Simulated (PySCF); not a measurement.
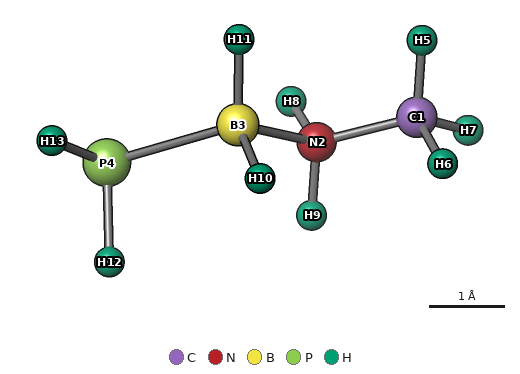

The starting structure (ball-and-stick view, seen at a tilt; atoms are numbered from 1 in the order of the input). Bond lengths as drawn: B–H 1.19 to 1.21 Å, B–N 1.62 Å, B–P 2.02 Å, C–H 1.08 to 1.11 Å, C–N 1.44 Å, H–N 1.01 to 1.02 Å and H–P 1.33 to 1.37 Å.

## Run report: CH9BNP, geometry relaxation

The run: geometry relaxation of CH9BNP. Method and program: PBE0-D3(BJ)/def2-SVP geometry optimisation, gas phase (PySCF 2.14.0).

## Input file
```
{"job": {"xc": "PBE0", "basis": "def2-SVP", "d3": "d3bj", "grid": 1, "shake": 0.01, "kind": "geom"}, "charge": 0, "multiplicity": 1}
C     -1.733050     0.562930     0.436160
N     -0.526850     0.369100    -0.323720
B      0.561060    -0.579500     0.411040
P      2.080050    -0.683820    -0.910980
H     -2.217210    -0.382430     0.624720
H     -1.512480     1.058160     1.382330
H     -2.449270     1.218850    -0.109740
H     -0.702180    -0.068070    -1.219800
H     -0.062810     1.265650    -0.497520
H      0.894390    -0.042670     1.439840
H      0.069300    -1.647590     0.572390
H      2.770210     0.430870    -0.498960
H      2.834670    -1.518350    -0.194680
```

The first line tells a small driver script what to run in PySCF; the rest is the geometry in Å.

Machine: 1 CPU thread, shared host.

Run as:
```bash
OMP_NUM_THREADS=1 python <driver script> task.json out
```

## The program's output
```
step   0  E = -463.99965757  max force = 0.043597
step   1  E = -464.00737972  max force = 0.009295
step   2  E = -464.00802016  max force = 0.002904
step   3  E = -464.00811458  max force = 0.000886
step   4  E = -464.00815149  max force = 0.001123
step   5  E = -464.00821671  max force = 0.001234
step   6  E = -464.00824091  max force = 0.000852
step   7  E = -464.00826583  max force = 0.000741
step   8  E = -464.00827326  max force = 0.000507
step   9  E = -464.00827256  max force = 0.000226
optimisation converged
```

## Trajectory as extended XYZ (Å, eV, eV/Å), 10 frames, from step=0 to step=9
```
13
Properties=species:S:1:pos:R:3:forces:R:3 step=0 energy=-12626.07380
C    -1.7330    0.5629    0.4362   -1.1032   1.1995  -0.3655
N    -0.5269    0.3691   -0.3237    0.9048  -0.0872   0.5012
B     0.5611   -0.5795    0.4110    0.8960   0.5738  -0.5562
P     2.0800   -0.6838   -0.9110   -2.2418   0.3708  -1.4256
H    -2.2172   -0.3824    0.6247   -0.1546  -0.6258   0.1854
H    -1.5125    1.0582    1.3823    0.2032  -0.0822   0.2579
H    -2.4493    1.2188   -0.1097    0.1951  -0.2608   0.1419
H    -0.7022   -0.0681   -1.2198   -0.1318  -0.0133  -0.4801
H    -0.0628    1.2656   -0.4975   -0.1256  -0.1290  -0.1555
H     0.8944   -0.0427    1.4398   -0.0971   0.2223   0.2860
H     0.0693   -1.6476    0.5724   -0.4089  -0.7085   0.0215
H     2.7702    0.4309   -0.4990    0.7001   1.1185   0.3581
H     2.8347   -1.5184   -0.1947    1.3638  -1.5781   1.2310
13
Properties=species:S:1:pos:R:3:forces:R:3 step=1 energy=-12626.28393
C    -1.4063    0.6310    0.5962    0.1344  -0.1867   0.0437
N    -0.1483    0.4543   -0.1419   -0.0709   0.0078  -0.1630
B     0.9972   -0.4182    0.6129   -0.1960  -0.1207   0.0664
P     2.4977   -0.5631   -0.6724    0.4780  -0.0828   0.4682
H    -1.8412   -0.3580    0.7936    0.0448   0.0247   0.0076
H    -1.1789    1.1051    1.5578   -0.0137   0.0121   0.0391
H    -2.1223    1.2419    0.0351   -0.0744   0.0920  -0.0716
H    -0.3255    0.0148   -1.0518    0.0288   0.0156   0.0892
H     0.2477    1.3694   -0.3642    0.0237   0.0462  -0.0007
H     1.2341    0.1752    1.6532    0.0069   0.0185   0.0243
H     0.4889   -1.5229    0.7946    0.0895   0.0775  -0.0233
H     3.2597    0.5959   -0.2497   -0.1235  -0.3065  -0.1313
H     3.2902   -1.4976    0.1145   -0.3276   0.4022  -0.3486
13
Properties=species:S:1:pos:R:3:forces:R:3 step=2 energy=-12626.30135
C    -1.4049    0.6232    0.5944    0.0059  -0.0279  -0.0169
N    -0.1467    0.4624   -0.1432    0.0003   0.0408  -0.0392
B     0.9919   -0.4089    0.6213   -0.0405  -0.0016   0.0206
P     2.4945   -0.5603   -0.6640    0.1090  -0.0517   0.1493
H    -1.8252   -0.3715    0.7878    0.0038   0.0017   0.0065
H    -1.1862    1.0959    1.5599   -0.0053   0.0019  -0.0026
H    -2.1288    1.2318    0.0322    0.0013  -0.0018   0.0138
H    -0.3154    0.0209   -1.0515    0.0095  -0.0096   0.0096
H     0.2470    1.3806   -0.3621   -0.0032  -0.0069   0.0158
H     1.2261    0.1845    1.6636   -0.0057   0.0120  -0.0046
H     0.4911   -1.5129    0.7987    0.0355   0.0099  -0.0124
H     3.2793    0.5714   -0.2609   -0.0205  -0.0530  -0.0271
H     3.2703   -1.4892    0.1021   -0.0901   0.0863  -0.1127
13
Properties=species:S:1:pos:R:3:forces:R:3 step=3 energy=-12626.30392
C    -1.4071    0.6161    0.5913   -0.0050  -0.0018  -0.0032
N    -0.1459    0.4700   -0.1434   -0.0041   0.0002  -0.0040
B     0.9919   -0.3966    0.6271    0.0168   0.0152   0.0034
P     2.4936   -0.5576   -0.6574   -0.0455   0.0255  -0.0077
H    -1.8161   -0.3834    0.7837    0.0010  -0.0025   0.0006
H    -1.1958    1.0897    1.5580   -0.0016   0.0015  -0.0006
H    -2.1377    1.2181    0.0309    0.0028  -0.0033   0.0008
H    -0.3062    0.0257   -1.0514    0.0081  -0.0027  -0.0088
H     0.2424    1.3910   -0.3589   -0.0065  -0.0002   0.0113
H     1.2227    0.1985    1.6694   -0.0070   0.0111  -0.0102
H     0.4970   -1.5018    0.8016    0.0050  -0.0125   0.0040
H     3.2969    0.5570   -0.2592    0.0217   0.0145   0.0071
H     3.2574   -1.4990    0.0864    0.0142  -0.0449   0.0072
13
Properties=species:S:1:pos:R:3:forces:R:3 step=4 energy=-12626.30493
C    -1.4102    0.6100    0.5887   -0.0104   0.0062  -0.0020
N    -0.1458    0.4751   -0.1423   -0.0060  -0.0151   0.0076
B     0.9939   -0.3860    0.6315    0.0268   0.0068  -0.0027
P     2.4928   -0.5522   -0.6542   -0.0570   0.0461  -0.0403
H    -1.8105   -0.3932    0.7798   -0.0016  -0.0022  -0.0008
H    -1.2062    1.0852    1.5563    0.0004   0.0003  -0.0021
H    -2.1444    1.2060    0.0267    0.0024  -0.0049  -0.0004
H    -0.2988    0.0293   -1.0509    0.0063   0.0045  -0.0105
H     0.2367    1.3990   -0.3550   -0.0042   0.0024   0.0062
H     1.2221    0.2114    1.6730   -0.0050   0.0112  -0.0096
H     0.5028   -1.4928    0.8056   -0.0027  -0.0111   0.0124
H     3.3137    0.5482   -0.2538    0.0224   0.0136   0.0152
H     3.2469   -1.5121    0.0729    0.0283  -0.0578   0.0270
13
Properties=species:S:1:pos:R:3:forces:R:3 step=5 energy=-12626.30670
C    -1.4209    0.5905    0.5797   -0.0088   0.0141   0.0000
N    -0.1462    0.4882   -0.1384   -0.0128  -0.0366   0.0215
B     1.0024   -0.3538    0.6442    0.0218  -0.0284  -0.0133
P     2.4926   -0.5310   -0.6466   -0.0253   0.0610  -0.0635
H    -1.7969   -0.4227    0.7671   -0.0039  -0.0011  -0.0036
H    -1.2393    1.0707    1.5494    0.0023  -0.0013  -0.0013
H    -2.1644    1.1681    0.0109    0.0005  -0.0043  -0.0037
H    -0.2770    0.0404   -1.0497    0.0009   0.0177  -0.0095
H     0.2173    1.4213   -0.3431    0.0028   0.0054  -0.0045
H     1.2233    0.2524    1.6815    0.0038   0.0120  -0.0064
H     0.5221   -1.4654    0.8214   -0.0126   0.0031   0.0288
H     3.3664    0.5206   -0.2280    0.0084  -0.0031   0.0237
H     3.2137   -1.5516    0.0299    0.0229  -0.0385   0.0318
13
Properties=species:S:1:pos:R:3:forces:R:3 step=6 energy=-12626.30736
C    -1.4270    0.5801    0.5743   -0.0025   0.0096  -0.0002
N    -0.1471    0.4924   -0.1366   -0.0105  -0.0287   0.0158
B     1.0079   -0.3387    0.6495    0.0042  -0.0407  -0.0121
P     2.4950   -0.5160   -0.6441    0.0059   0.0438  -0.0424
H    -1.7926   -0.4373    0.7597   -0.0034  -0.0004  -0.0030
H    -1.2566    1.0627    1.5448    0.0019  -0.0021  -0.0009
H    -2.1736    1.1490    0.0009   -0.0011  -0.0019  -0.0030
H    -0.2676    0.0454   -1.0499   -0.0024   0.0158  -0.0053
H     0.2070    1.4299   -0.3379    0.0059   0.0035  -0.0057
H     1.2260    0.2747    1.6830    0.0080   0.0118  -0.0048
H     0.5327   -1.4518    0.8334   -0.0105   0.0106   0.0274
H     3.3928    0.5067   -0.2048   -0.0025  -0.0102   0.0189
H     3.1962   -1.5694    0.0059    0.0072  -0.0111   0.0154
13
Properties=species:S:1:pos:R:3:forces:R:3 step=7 energy=-12626.30804
C    -1.4344    0.5676    0.5670    0.0061  -0.0003  -0.0006
N    -0.1492    0.4935   -0.1359   -0.0030  -0.0051  -0.0027
B     1.0144   -0.3240    0.6540   -0.0204  -0.0381  -0.0035
P     2.5014   -0.4930   -0.6418    0.0343   0.0068   0.0008
H    -1.7908   -0.4535    0.7502   -0.0009   0.0002  -0.0012
H    -1.2752    1.0526    1.5382   -0.0001  -0.0022   0.0007
H    -2.1831    1.1279   -0.0120   -0.0021   0.0017  -0.0004
H    -0.2596    0.0492   -1.0518   -0.0051   0.0046   0.0027
H     0.1957    1.4353   -0.3341    0.0064  -0.0010  -0.0031
H     1.2307    0.3016    1.6805    0.0095   0.0093  -0.0027
H     0.5451   -1.4372    0.8524   -0.0021   0.0138   0.0136
H     3.4207    0.4926   -0.1641   -0.0116  -0.0109   0.0059
H     3.1774   -1.5848   -0.0245   -0.0110   0.0214  -0.0097
13
Properties=species:S:1:pos:R:3:forces:R:3 step=8 energy=-12626.30824
C    -1.4370    0.5625    0.5636    0.0060  -0.0033   0.0004
N    -0.1508    0.4907   -0.1374    0.0021   0.0078  -0.0108
B     1.0162   -0.3212    0.6544   -0.0204  -0.0187   0.0032
P     2.5067   -0.4796   -0.6404    0.0261  -0.0068   0.0174
H    -1.7921   -0.4591    0.7466    0.0003   0.0000  -0.0003
H    -1.2800    1.0481    1.5348   -0.0008  -0.0019   0.0011
H    -2.1859    1.1211   -0.0169   -0.0012   0.0024   0.0012
H    -0.2595    0.0474   -1.0540   -0.0043  -0.0039   0.0052
H     0.1925    1.4331   -0.3356    0.0033  -0.0029  -0.0012
H     1.2325    0.3122    1.6763    0.0050   0.0050  -0.0015
H     0.5494   -1.4334    0.8625    0.0030   0.0072   0.0010
H     3.4277    0.4912   -0.1376   -0.0078  -0.0048  -0.0013
H     3.1736   -1.5854   -0.0381   -0.0111   0.0201  -0.0144
13
Properties=species:S:1:pos:R:3:forces:R:3 step=9 energy=-12626.30822
C    -1.4378    0.5599    0.5620    0.0024  -0.0013   0.0014
N    -0.1520    0.4878   -0.1395    0.0030   0.0078  -0.0078
B     1.0160   -0.3211    0.6541   -0.0082  -0.0022   0.0050
P     2.5104   -0.4710   -0.6383    0.0070  -0.0032   0.0116
H    -1.7929   -0.4616    0.7456    0.0002  -0.0003  -0.0006
H    -1.2803    1.0457    1.5331   -0.0005  -0.0016   0.0008
H    -2.1871    1.1184   -0.0180    0.0000   0.0013   0.0011
H    -0.2611    0.0438   -1.0556   -0.0027  -0.0059   0.0045
H     0.1914    1.4300   -0.3386    0.0004  -0.0023  -0.0021
H     1.2317    0.3164    1.6737   -0.0003   0.0010  -0.0004
H     0.5513   -1.4330    0.8664    0.0035   0.0003  -0.0047
H     3.4286    0.4944   -0.1217   -0.0013   0.0005  -0.0019
H     3.1748   -1.5820   -0.0449   -0.0036   0.0059  -0.0070
```

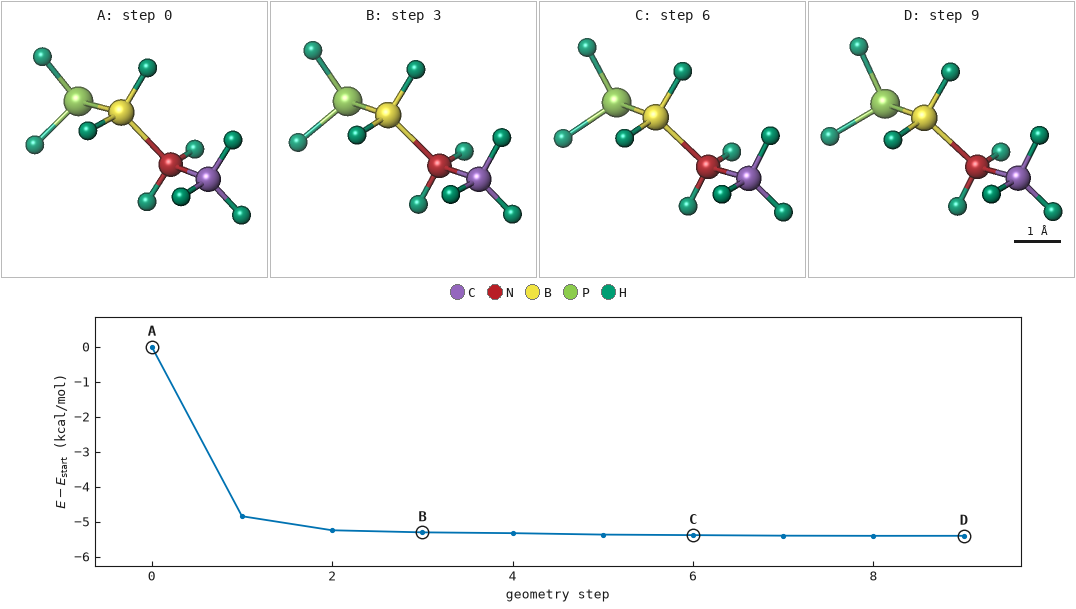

Frames of the relaxation (ball-and-stick view, seen at a tilt) above the curves, on which the letters mark them (steps are counted from 0).

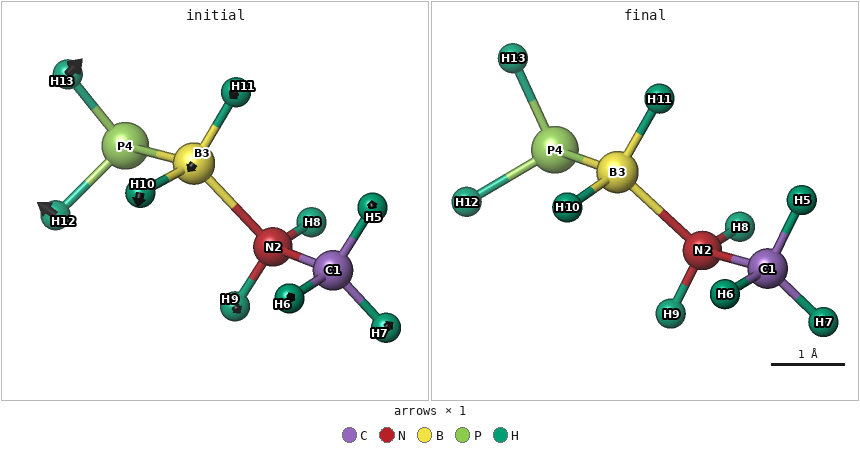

Before (left) and after (right) the relaxation, at one scale (ball-and-stick view, seen at a tilt). The black arrows give the displacements, at true length. The energy falls by 5.41 kcal/mol in 9 geometry steps. Largest force component: 2.2 eV/Å at the start, 0.012 eV/Å at the end. The largest moves after the best rigid fit, 0.33 Å, are those of H12 and H13. Largest moves by element: H 0.33 Å, B 0.15 Å, C 0.07 Å, P 0.05 Å, N 0.05 Å. Among the contacts that change: P4–H13 1.334 → 1.424 Å, P4–H12 1.374 → 1.429 Å, B3–H11 1.187 → 1.224 Å, B3–P4 2.016 → 1.981 Å. Among the angles that change: P4–B3–H10 111.9° → 116.8°, B3–P4–H12 98.0° → 101.4°, H6–C1–H7 106.7° → 109.9°. (Atoms are counted from 1 in the order of the input.)

## Key numbers

- outcome: converged
- total energy: −464.008273 hartree
- dipole moment: 5.53 D
- point group: C1
- wall time: 36 s
- peak memory: 0.43 GiB

Hardware used: one thread of Arm Neoverse V1. The machine was shared with other jobs.
